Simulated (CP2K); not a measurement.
# CrO3 (chromic anhydride): revPBE-D3(BJ)/TZV2P-MOLOPT-PBE-GTH (core potential)

Aim: the energy change on altering one bond length of CrO3 (chromic anhydride) at revPBE-D3(BJ)/TZV2P-MOLOPT-PBE-GTH (core potential), from 2 runs. 

The results are computed with CP2K 2026.2.

2 further runs of the same task are left out: 1 that didn't finish, 1 set aside as unsound or not needed.

### Step 1. The system as given

The species is CrO3 (4 atoms), meant as a singlet with charge 0. SMILES: `[O]=[Cr](=[O])=[O]`. The coordinates come from a PBE0-D4/def2-TZVP relaxation.

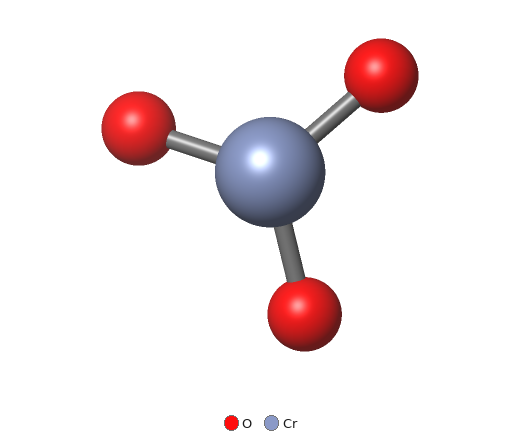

Viewed from a chosen angle; oxygen red, chromium light blue.

### Step 2. The energy at revPBE-D3(BJ)/TZV2P-MOLOPT-PBE-GTH (core potential)

molecule.inp reads:

```
&GLOBAL
    PROJECT_NAME molecule
    RUN_TYPE ENERGY
    PRINT_LEVEL MEDIUM
&END GLOBAL
&FORCE_EVAL
    METHOD QUICKSTEP
    &DFT
        BASIS_SET_FILE_NAME BASIS_MOLOPT_UZH
        POTENTIAL_FILE_NAME POTENTIAL_UZH
        &QS
            METHOD GPW
            EPS_DEFAULT 1.0E-10
        &END QS
        &MGRID
            CUTOFF 400
            REL_CUTOFF 50
            NGRIDS 4
        &END MGRID
        &POISSON
            PERIODIC NONE
            POISSON_SOLVER MULTIPOLE
        &END POISSON
        &SCF
            SCF_GUESS ATOMIC
            EPS_SCF 1.0E-06
            MAX_SCF 50
            &OT
                MINIMIZER DIIS
                PRECONDITIONER FULL_ALL
            &END OT
            &OUTER_SCF
                EPS_SCF 1.0E-06
                MAX_SCF 5
            &END OUTER_SCF
        &END SCF
        &XC
            &XC_FUNCTIONAL
                &PBE
                    PARAMETRIZATION REVPBE
                &END PBE
            &END XC_FUNCTIONAL
            &VDW_POTENTIAL
                POTENTIAL_TYPE PAIR_POTENTIAL
                &PAIR_POTENTIAL
                    TYPE DFTD3(BJ)
                    PARAMETER_FILE_NAME dftd3.dat
                    REFERENCE_FUNCTIONAL revPBE
                    R_CUTOFF 15
                &END PAIR_POTENTIAL
            &END VDW_POTENTIAL
        &END XC
        &PRINT
            &MOMENTS
                PERIODIC F
                REFERENCE COM
                MAX_MOMENT 1
            &END MOMENTS
            &MO_CUBES
                NLUMO 5
                NHOMO -1
                WRITE_CUBE F
            &END MO_CUBES
            &HIRSHFELD OFF
            &END HIRSHFELD
        &END PRINT
    &END DFT
    &SUBSYS
        &CELL
            ABC 9.6 8.5 9
            PERIODIC NONE
        &END CELL
        &COORD
            SCALED T
            O    0.36600677   0.41027941   0.60920056
            Cr   0.49094740   0.50193353   0.53924278
            O    0.63399323   0.41431000   0.54354167
            O    0.45794635   0.58972059   0.39079944
        &END COORD
        &KIND O
            BASIS_SET TZV2P-MOLOPT-PBE-GTH-q6
            POTENTIAL GTH-PBE-q6
        &END KIND
        &KIND Cr
            BASIS_SET TZV2P-MOLOPT-PBE-GTH-q14
            POTENTIAL GTH-PBE-q14
        &END KIND
    &END SUBSYS
&END FORCE_EVAL
```

Started as:

```sh
$ OMP_NUM_THREADS=1 cp2k.psmp -i molecule.inp > molecule.out 2>&1
```

What it wrote:

```text
CP2K| version string:                                       CP2K version 2026.2
 CP2K| Input file name                                              molecule.inp

 GLOBAL| Basis set file name                                    BASIS_MOLOPT_UZH
 GLOBAL| Potential file name                                       POTENTIAL_UZH
 GLOBAL| Coordinate file name                                      __STD_INPUT__
 GLOBAL| Method name                                                        CP2K
 GLOBAL| Project name                                                   molecule
 GLOBAL| Run type                                                         ENERGY
 GLOBAL| FFT library                                                       FFTW3
 GLOBAL| Diagonalization library                                       ScaLAPACK
 GLOBAL| Global print level                                               MEDIUM
 GLOBAL| Total number of message passing processes                             1
 GLOBAL| Number of threads for this process                                    1
 GLOBAL| CPU model name                                                  UNKNOWN

 CELL| Volume [angstrom^3]:                                           734.400000
 CELL| Vector a [angstrom]:       9.600     0.000     0.000   |a| =     9.600000
 CELL| Vector b [angstrom]:       0.000     8.500     0.000   |b| =     8.500000
 CELL| Vector c [angstrom]:       0.000     0.000     9.000   |c| =     9.000000
 CELL| Angle (b,c), alpha [degree]:                                    90.000000
 CELL| Angle (a,c), beta  [degree]:                                    90.000000
 CELL| Angle (a,b), gamma [degree]:                                    90.000000
 CELL| Numerically orthorhombic:                                             YES
 CELL| Periodicity                                                          NONE

 GENERATE|  Preliminary Number of Bonds generated:                             0
 GENERATE|  Achieved consistency in connectivity generation.

 PW_GRID| Information for grid number                                          1
 PW_GRID| Cutoff [a.u.]                                                     34.5
 PW_GRID| spherical cutoff:                                                   NO
 PW_GRID|   Bounds   1              0      49                Points:          50
 PW_GRID|   Bounds   2              0      49                Points:          50
 PW_GRID|   Bounds   3              0      49                Points:          50
 PW_GRID| Volume element (a.u.^3)  0.3965E-01     Volume (a.u.^3)      4955.9769
 PW_GRID| Grid span                                                    HALFSPACE

 DFT| Spin restricted Kohn-Sham (RKS) calculation                            RKS
 DFT| Multiplicity                                                             1
 DFT| Number of spin states                                                    1
 DFT| Charge                                                                   0
 DFT| Self-interaction correction (SIC)                                       NO
 DFT| Cutoffs: density                                              1.000000E-10
 DFT|          gradient                                             1.000000E-10
 DFT|          tau                                                  1.000000E-10
 DFT|          cutoff_smoothing_range                               0.000000E+00
 DFT| XC density smoothing                                                  NONE
 DFT| XC derivatives                                                          PW

 FUNCTIONAL| PBE:

 vdW POTENTIAL|                                                   Pair Potential
 vdW POTENTIAL|          DFT-D3 (Version 3.1)
 vdW POTENTIAL|          Potential Form: S. Grimme et al, JCP 132: 154104 (2010)
 vdW POTENTIAL|          BJ Damping: S. Grimme et al, JCC 32: 1456 (2011)
 vdW POTENTIAL|          Cutoff Radius [Bohr]:                             28.35
 vdW POTENTIAL|          s6 Scaling Factor:                               1.0000
 vdW POTENTIAL|          a1 Damping Factor:                               0.5238
 vdW POTENTIAL|          s8 Scaling Factor:                               2.3550
 vdW POTENTIAL|          a2 Damping Factor:                               3.5016
 vdW POTENTIAL|          Cutoff for CN calculation:                   0.1000E-05

 QS| Method:                                                                 GPW
 QS| Density plane wave grid type                        NON-SPHERICAL FULLSPACE
 QS| Number of grid levels:                                                    4
 QS| Density cutoff [a.u.]:                                                200.0
 QS| Multi grid cutoff [a.u.]: 1) grid level                               200.0
 QS|                           2) grid level                                66.7
 QS|                           3) grid level                                22.2
 QS|                           4) grid level                                 7.4
 QS| Grid level progression factor:                                          3.0
 QS| Relative density cutoff [a.u.]:                                        25.0
 QS| Interaction thresholds: eps_pgf_orb:                                1.0E-05
 QS|                         eps_filter_matrix:                          0.0E+00
 QS|                         eps_core_charge:                            1.0E-12
 QS|                         eps_rho_gspace:                             1.0E-10
 QS|                         eps_rho_rspace:                             1.0E-10
 QS|                         eps_gvg_rspace:                             1.0E-05
 QS|                         eps_ppl:                                    1.0E-02
[... 134 lines left out ...]
  Decoupling Energy:                                               0.0015193357
[... 3 lines left out ...]
  Decoupling Energy:                                               0.0010065653
[... 3 lines left out ...]
  Decoupling Energy:                                               0.0014624215
[... 3 lines left out ...]
  Decoupling Energy:                                               0.0004956012
[... 3 lines left out ...]
  Decoupling Energy:                                               0.0003857283
[... 3 lines left out ...]
  Decoupling Energy:                                               0.0001893167
[... 3 lines left out ...]
  Decoupling Energy:                                               0.0001931734
[... 3 lines left out ...]
  Decoupling Energy:                                               0.0001960066
[... 3 lines left out ...]
  Decoupling Energy:                                               0.0002386787
[... 3 lines left out ...]
  Decoupling Energy:                                               0.0006576804
[... 3 lines left out ...]
  Decoupling Energy:                                               0.0002460157
[... 3 lines left out ...]
  Decoupling Energy:                                               0.0002036295
[... 3 lines left out ...]
  Decoupling Energy:                                               0.0003401575
[... 3 lines left out ...]
  Decoupling Energy:                                               0.0013285989
[... 3 lines left out ...]
  Decoupling Energy:                                               0.0003177202
[... 3 lines left out ...]
  Decoupling Energy:                                               0.0003429734
[... 3 lines left out ...]
  Decoupling Energy:                                               0.0003425530
[... 3 lines left out ...]
  Decoupling Energy:                                               0.0005587247
[... 3 lines left out ...]
  Decoupling Energy:                                               0.0004529772
[... 3 lines left out ...]
  Decoupling Energy:                                               0.0005453854
[... 3 lines left out ...]
  Decoupling Energy:                                               0.0005358841
[... 3 lines left out ...]
  Decoupling Energy:                                               0.0005818117
[... 3 lines left out ...]
  Decoupling Energy:                                               0.0005811999
[... 3 lines left out ...]
  Decoupling Energy:                                               0.0005992869
[... 3 lines left out ...]
  Decoupling Energy:                                               0.0005873498
[... 13 lines left out ...]
  Core Hamiltonian energy:                                     75.33561703499427
[... 1 line left out ...]
  Exchange-correlation energy:                                -20.52842245936164
[... 2 lines left out ...]
  Total energy:                                              -135.39167080256129
[... 14 lines left out ...]
  Step     Update method      Time    Convergence         Total energy    Change
[... 3 lines left out ...]
  Decoupling Energy:                                               0.0006097891
     2 OT DIIS     0.15E+00    1.0     0.02689410      -135.3780508928  1.33E-02
  Decoupling Energy:                                               0.0006236273
     3 OT DIIS     0.15E+00    1.0     0.00591998      -135.3964867031 -1.84E-02
  Decoupling Energy:                                               0.0005687636
     4 OT DIIS     0.15E+00    1.0     0.00609234      -135.3966365760 -1.50E-04
  Decoupling Energy:                                               0.0005866530
     5 OT DIIS     0.15E+00    1.0     0.00112672      -135.3980757919 -1.44E-03
  Decoupling Energy:                                               0.0005790092
     6 OT DIIS     0.15E+00    1.0     0.00124610      -135.3980834126 -7.62E-06
  Decoupling Energy:                                               0.0005859820
     7 OT DIIS     0.15E+00    1.0     0.00014551      -135.3981460094 -6.26E-05
  Decoupling Energy:                                               0.0005862007
     8 OT DIIS     0.15E+00    1.0     0.00003434      -135.3981520521 -6.04E-06
  Decoupling Energy:                                               0.0005861403
     9 OT DIIS     0.15E+00    1.0     0.00000950      -135.3981523942 -3.42E-07
  Decoupling Energy:                                               0.0005861830
    10 OT DIIS     0.15E+00    1.0     0.00000526      -135.3981524145 -2.03E-08
  Decoupling Energy:                                               0.0005861383
    11 OT DIIS     0.15E+00    1.0     0.00000159      -135.3981524165 -2.00E-09
  Decoupling Energy:                                               0.0005861524
    12 OT DIIS     0.15E+00    1.0     0.00000105      -135.3981524167 -1.44E-10
  Decoupling Energy:                                               0.0005861462
    13 OT DIIS     0.15E+00    1.0     0.00000081      -135.3981524167 -6.99E-12

  *** SCF run converged in    13 steps ***

  Electronic density on regular grids:        -31.9999999992        0.0000000008
  Core density on regular grids:               31.9999999992       -0.0000000008
  Total charge density on r-space grids:       -0.0000000000
  Total charge density g-space grids:          -0.0000000000

  Overlap energy of the core charge distribution:               0.00000000384539
  Self energy of the core charge distribution:               -271.73348851715474
  Core Hamiltonian energy:                                     75.33061683916472
  Hartree energy:                                              81.54196366588228
  Exchange-correlation energy:                                -20.53106310858406
  Dispersion energy:                                           -0.00618129981750

  Total energy:                                              -135.39815241666392

  outer SCF iter =    2 RMS gradient =   0.81E-06 energy =       -135.3981524167
  outer SCF loop converged in   2 iterations or   63 steps

 !-----------------------------------------------------------------------------!
                     Mulliken Population Analysis

 #  Atom  Element  Kind  Atomic population                           Net charge
       1     O        1          6.338736                             -0.338736
       2     Cr       2         12.985034                              1.014966
       3     O        1          6.338364                             -0.338364
       4     O        1          6.337866                             -0.337866
 # Total charge                             32.000000                 -0.000000

 !-----------------------------------------------------------------------------!

 ELECTRIC/MAGNETIC MOMENTS
  Reference Point [Bohr]              8.86322104      7.82725580      8.96930944
  Charges
    Electronic=    -32.00000000    Core=    32.00000000    Total=    -0.00000000
  Dipoles are based on the traditional operator.
  Dipole moment [Debye]
    X=  0.3785540E+00 Y=  0.2065158E+01 Z=  0.1760951E+01  Total=      2.7402785

  Eigenvalues of the occupied subspace spin            1
 ---------------------------------------------
      -2.91846505     -1.87454849     -1.87454319     -1.86684609
      -0.87943964     -0.85697890     -0.85694121     -0.40953672
      -0.40943053     -0.38352442     -0.38349800     -0.37988533
      -0.32846908     -0.30601463     -0.30598783     -0.27815893
 Fermi Energy [eV] :   -7.569089

  Using OT eigensolver for additional unoccupied orbitals spin            1
  Lowest Eigenvalues of the unoccupied subspace spin            1
 -----------------------------------------------------
 WARNING : did not converge in ot_eigensolver
 number of iterations          299  exceeded maximum
 current gradient / target gradient   5.8295017674070524E-005  /    1.0000000000000001E-005
      -0.22166843     -0.16753669     -0.16751827     -0.06914648
      -0.06910484

 HOMO - LUMO gap [eV] :    1.537185

 ENERGY| Total FORCE_EVAL ( QS ) energy [hartree]           -135.398152416663919

 MEMORY| Estimated peak process memory [MiB]                                 693

 -------------------------------------------------------------------------------
 ----                             MULTIGRID INFO                            ----
 -------------------------------------------------------------------------------
 count for grid        1:          34017          cutoff [a.u.]          200.00
 count for grid        2:          11305          cutoff [a.u.]           66.67
 count for grid        3:           7427          cutoff [a.u.]           22.22
 count for grid        4:           2730          cutoff [a.u.]            7.41
 total gridlevel count  :          55479

 -------------------------------------------------------------------------------
 -                                                                             -
 -                                T I M I N G                                  -
 -                                                                             -
 -------------------------------------------------------------------------------
 SUBROUTINE                       CALLS  ASD         SELF TIME        TOTAL TIME
                                MAXIMUM       AVERAGE  MAXIMUM  AVERAGE  MAXIMUM
 CP2K                                 1  1.0    0.060    0.060   64.481   64.481
 qs_energies                          1  2.0    0.000    0.000   64.008   64.008
 scf_env_do_scf                       1  3.0    0.000    0.000   62.429   62.429
 scf_env_do_scf_inner_loop           63  4.0    0.005    0.005   60.569   60.569
 qs_ks_update_qs_env                 65  5.0    0.001    0.001   54.013   54.013
 rebuild_ks_matrix                   63  6.0    0.000    0.000   54.008   54.008
 qs_ks_build_kohn_sham_matrix        63  7.0    0.007    0.007   54.008   54.008
 qs_vxc_create                       63  8.0    0.001    0.001   43.630   43.630
 xc_vxc_pw_create                    63  9.0    0.465    0.465   43.629   43.629
 fft_wrap_pw1pw2                   1077 10.3    0.018    0.018   30.178   30.178
 xc_rho_set_and_dset_create          63 10.0    0.311    0.311   29.837   29.837
 fft_wrap_pw1pw2_200                696 11.8    0.167    0.167   29.304   29.304
 xc_functional_eval                  63 11.0    0.001    0.001   22.386   22.386
 pbe_lda_eval                        63 12.0   22.386   22.386   22.386   22.386
 fft3d_s                           1078 12.3   17.767   17.767   17.779   17.779
 -------------------------------------------------------------------------------

 -------------------------------------------------------------------------------
```

It took 65 s on 1 thread of Arm Neoverse V1, shared host; peak memory 0.68 GiB.

(Part 1 of 2 ends here.)
